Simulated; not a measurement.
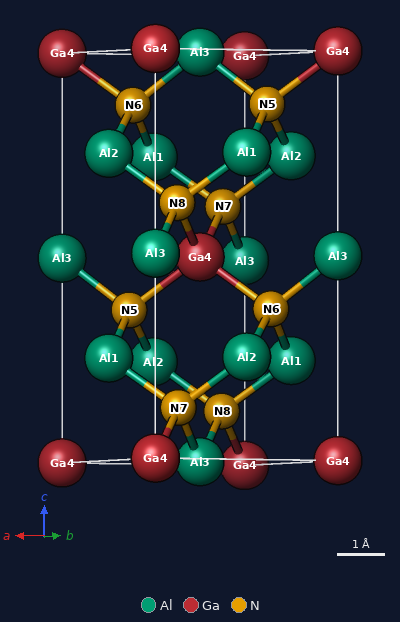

Fig. 1: The structure (ball-and-stick view of the cell 2 times as large as that of the calculation, set on its symmetry axes, seen at an oblique angle; atoms are numbered from 1 in the order of the input). An atom can appear more than once, as a periodic image.

Al₃GaN₄: single-point calculation

Al₃GaN₄ (I-42m, 8 atoms in the cell), computed with DFT, PBE, dispersion d4, plane waves, PAW, no spin polarisation.

The structure was made by a generator, so it may or may not be a known phase. Figures and captions count atoms from 1; the log counts them from 0 in places.

The input
```yaml
crystal:
  lattice:
    - [-2.2196201, 2.2196201, 4.4373781]
    - [2.2196201, -2.2196201, 4.4373781]
    - [2.2196201, 2.2196201, -4.4373781]
  atoms:
    - { symbol: Al, position: [0.75, 0.25, 0.5] }
    - { symbol: Al, position: [0.25, 0.75, 0.5] }
    - { symbol: Al, position: [0.5, 0.5, 0.0] }
    - { symbol: Ga, position: [0.0, 0.0, 0.0] }
    - { symbol: "N", position: [0.61508, 0.128935, 0.0] }
    - { symbol: "N", position: [0.128935, 0.61508, 0.0] }
    - { symbol: "N", position: [0.871065, 0.871065, 0.486145] }
    - { symbol: "N", position: [0.38492, 0.38492, 0.513855] }
  symmetry: { detect: false }
basis:
  ecutwfc: 420
kpoints:
  mp_grid: { grid: [8, 8, 8] }
hamiltonian:
  xc: pbe
  dispersion: d4
scf:
  occupations: { method: gaussian, width: 0.02 }
  mixing: { preconditioner: local_kerker }
output:
  forces: true
  eigenvalues: true
  stress: true
```

Command:
```bash
dft run input.yaml --threads 4 --pin off --max-ram 8192MiB --backend cpu --events-out ev --progress --plain --runs-dir out
```

The program's output
```
Engine: dft, x86_64-unknown-linux-gnu
Pseudopotentials: kind: paw
Pseudopotential: Al, paw, valence charge 3, recommended cutoff 420 eV (normal), Al.paw
Pseudopotential: Ga, paw, valence charge 13, recommended cutoff 420 eV (normal), Ga.paw
Pseudopotential: N, paw, valence charge 5, recommended cutoff 420 eV (normal), N.paw
Functional definition: PBE
  parameter kappa = 0.804
  parameter beta = 0.06672455060314922
  exchange = pbe_x(kappa = kappa, mu = beta*pi^2/3)
  correlation = pbe_c(beta = beta)
Crystal: 8 atoms, lattice volume = 87.447 Å³
Basis set: ecut = 420 eV, 1679 PW (Γ), exchange–correlation on 80×80×80 points (8 copies of the dense FFT grid, shifted against one another)
Bands: 29, of which v1, the nominal top of the filled ones, is band 21 counted from 1 (20 counted from 0)
Symmetry: 1 space group operations
k-points: 260 of 512 (time reversal used)
Non-local potential: Al, projectors of the file, l = 0: 2, l = 1: 2, l = 2: 1
Non-local potential: Ga, projectors of the file, l = 0: 2, l = 1: 2, l = 2: 3, l = 3: 1
Non-local potential: N, projectors of the file, l = 0: 2, l = 1: 2, l = 2: 1
PAW form: soft (Blöchl's): semilocal exchange-correlation on the pseudo side does not see the compensation charge
PAW one-centre angular grid: Al, 110 points (default); XC on 64 Gauss nodes
PAW one-centre angular grid: Ga, 590 points (default); XC on 64 Gauss nodes
PAW one-centre angular grid: N, 110 points (default); XC on 64 Gauss nodes
Initial density: superposition of atomic densities (neutral atoms: chi_scale 0, normalization atom), corrected by the library's trained network
Initial wavefunctions: pseudopotential atomic-orbital guess
Functional: x = pbe(κ = 0.804, μ = 0.2195149727645171), c = pbe(β = 0.06672455060314922)
SCF iter   1: F=—  HF=-6943.122363 eV  |F-HF|=—  |Δ(HF+E_count)|=         —  Δρ=1.09e-3  dr2=7.57e-4  ethr=1.77e-3  ⟨swp⟩=7.1  Hψ=37428  notcnv=0  defer=1
SCF iter   2: F=—  HF=-6943.122734 eV  |F-HF|=—  |Δ(HF+E_count)|=   3.71e-4  Δρ=5.89e-4  dr2=1.93e-4  ethr=1.80e-6  ⟨swp⟩=2.0  Hψ=15318  notcnv=0  defer=369
SCF iter   3: F=—  HF=-6943.122857 eV  |F-HF|=—  |Δ(HF+E_count)|=   1.23e-4  Δρ=1.26e-4  dr2=1.11e-5  ethr=4.60e-7  ⟨swp⟩=2.0  Hψ=11147  notcnv=0  defer=169
automatic band count: iteration 3 solves 28 bands in place of 29: the levels show a gap, and the empty bands left out lie too high to hold charge; the band table lists the bands solved (type scf.n_extra_bands for more)
SCF iter   4: F=—  HF=-6943.122854 eV  |F-HF|=—  |Δ(HF+E_count)|=   3.36e-6  Δρ=5.06e-5  dr2=1.30e-6  ethr=2.63e-8  ⟨swp⟩=2.0  Hψ=12007  notcnv=0  defer=169
SCF iter   5: F=—  HF=-6943.122854 eV  |F-HF|=—  |Δ(HF+E_count)|=   9.47e-8  Δρ=2.19e-5  dr2=2.69e-7  ethr=3.09e-9  ⟨swp⟩=3.0  Hψ=13098  notcnv=0  defer=169
SCF iter   6: F=-6943.122854 eV  HF=-6943.122854 eV  |F-HF|=6.12e-9  |Δ(HF+E_count)|=   3.52e-8  Δρ=3.91e-6  dr2=1.01e-8  ethr=2.38e-10  ⟨swp⟩=7.9  Hψ=29227  notcnv=0
SCF 1 converged in 6 iterations: F = -6943.122854 eV  dr2 = 1.01e-8
  greatest PAW one-centre occupation: 0.995 electrons in one spin orbital (limit 2), on the Ga atom at site 3 (counted from 0), in its partial waves of l = 2
SCF converged after 6 iterations
Free energy (F): -6943.122854 eV
Harris-Foulkes:  -6943.122854 eV  (|F-HF|=6.12e-9)
Internal energy: -6943.122854 eV  (E = F + TS)
E sigma→0 (E₀):  -6943.122854 eV
Fermi energy:    9.038955 eV
--- Per-component energies (eV) ---
  E_band       = 16.728434
  E_kinetic    = 721.373467
  E_local      = -3074.891985  (includes V_loc(G=0)·N_el)
  E_nonlocal   = 640.193113
  E_hartree    = 1346.666690
  E_xc         = -433.025607
  E_vxc        = -456.349317  (∫ρ·V_xc dr)
  E_paw        = -3905.493935  (= ΣΔE_a)
  E_vpaw       = -506.926868  (= ΣTr[D̂ρ^β])
  E_aug_tail   = 0.000320  (compensation charges beyond the density's cutoff)
  E_ewald      = -2235.362354
  E_disp       = -2.582564  (pairwise vdW)
  E_smearing   = -0.000000  (= −TS)
  E_closure    = 0.000000  (closes the sum)
  Σ components = -6943.122854   (vs F -6943.122854, Δ=0.00e0)
--- Forces (eV/Å), atoms counted from 1 ---
  atom   1  Al     0.00000049    -0.00000158     0.00000179
  atom   2  Al    -0.00000030     0.00000161     0.00000177
  atom   3  Al    -0.00000135    -0.00000045    -0.00000194
  atom   4  Ga     0.00000055     0.00000014    -0.00000067
  atom   5  N     -0.00452678     0.00452698     0.00576331
  atom   6  N      0.00452660    -0.00452676     0.00576340
  atom   7  N      0.00452667     0.00452641    -0.00576348
  atom   8  N     -0.00452662    -0.00452644    -0.00576328
  max |Σ_I F_I| component: 8.88e-7 eV/Å
--- Stress (GPa, compression-positive) ---
       -4.711722      -0.000002       0.000000
       -0.000002      -4.711722       0.000001
        0.000000       0.000001      -4.717080
  P = ⅓ Tr σ = -4.7135 GPa (-47.135 kbar)
--- Band table (eV; the first three rows and the last of 260) ---
  k-point 0: bands = ["-7.6516", "-6.0911", "-6.0911", "-6.0683", "-5.3794", "-5.3750", "-4.3870", "-4.2862", "-4.2862", "2.1431", "3.1402", "3.3926", "3.8366", "4.1784", "4.5456", "4.5456", "5.4372", "5.4372", "7.3452", "7.3884", "7.3884", "10.6894", "10.8032", "13.4907", "13.4907", "14.9931", "17.9572", "18.4257"]
  k-point 1: bands = ["-7.5153", "-6.1304", "-6.0927", "-6.0766", "-5.3758", "-5.3725", "-4.4107", "-4.3603", "-4.3522", "2.2197", "2.8294", "2.9765", "3.9594", "4.1958", "4.7631", "5.2845", "5.3044", "5.5661", "6.5707", "7.1821", "7.3759", "11.3225", "11.4738", "13.6785", "13.7244", "15.3518", "17.2423", "17.3318"]
  k-point 2: bands = ["-7.1459", "-6.2292", "-6.1298", "-6.0602", "-5.3667", "-5.3665", "-4.6599", "-4.4894", "-4.3493", "1.8218", "2.2292", "2.8887", "3.6878", "4.8110", "5.0641", "5.2718", "5.8427", "6.1527", "6.1693", "6.6580", "7.3102", "12.3941", "12.7543", "14.3601", "14.4680", "15.1473", "16.0948", "17.0250"]
  k-point 259: bands = ["-6.8210", "-6.5880", "-6.0659", "-6.0659", "-5.3839", "-5.3587", "-5.1851", "-4.3895", "-4.3895", "1.9414", "2.5888", "4.1853", "4.6828", "5.4370", "5.4370", "5.4385", "5.5045", "6.1812", "6.1812", "6.4424", "6.4424", "10.7901", "10.7901", "12.7743", "12.8795", "14.4704", "15.9499", "16.8688"]
```

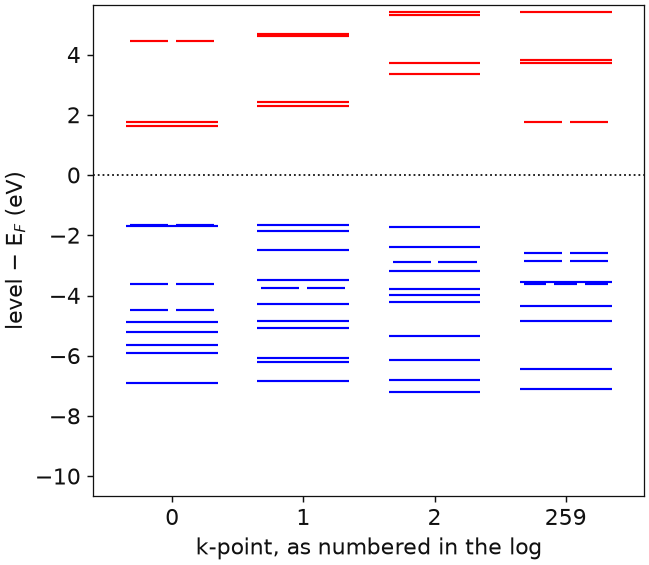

Fig. 2: Kohn–Sham levels near the Fermi level (dotted) at the few k-points that the log prints; levels within 0.02 eV of each other stand side by side. Among these points the highest filled and lowest empty levels are 3.30 eV apart, which is the gap on the mesh.

Key numbers

| quantity | value |
| --- | --- |
| outcome | converged |
| space group (tolerance 0.01 Å) | I-42m (121) |
| electrons treated | 42 |
| free energy | −6943.1229 eV |
| Fermi energy | 9.039 eV |
| gap on the k-point mesh | 3.30 eV |
| pressure | −4.71 GPa |
| largest force (length of the vector) | 0.009 eV/Å |
| hardware | 4 threads of Intel Xeon (Sapphire Rapids), 16 GiB of memory available, shared host |
| wall time | 9.7 s (CPU time 38 s) |
| peak memory | 0.83 GiB |

Remarks

Settings chosen away from the usual ones: scf.mixing.preconditioner set to local_kerker; crystal.symmetry set to {"detect": false}; hamiltonian.dispersion set to d4.
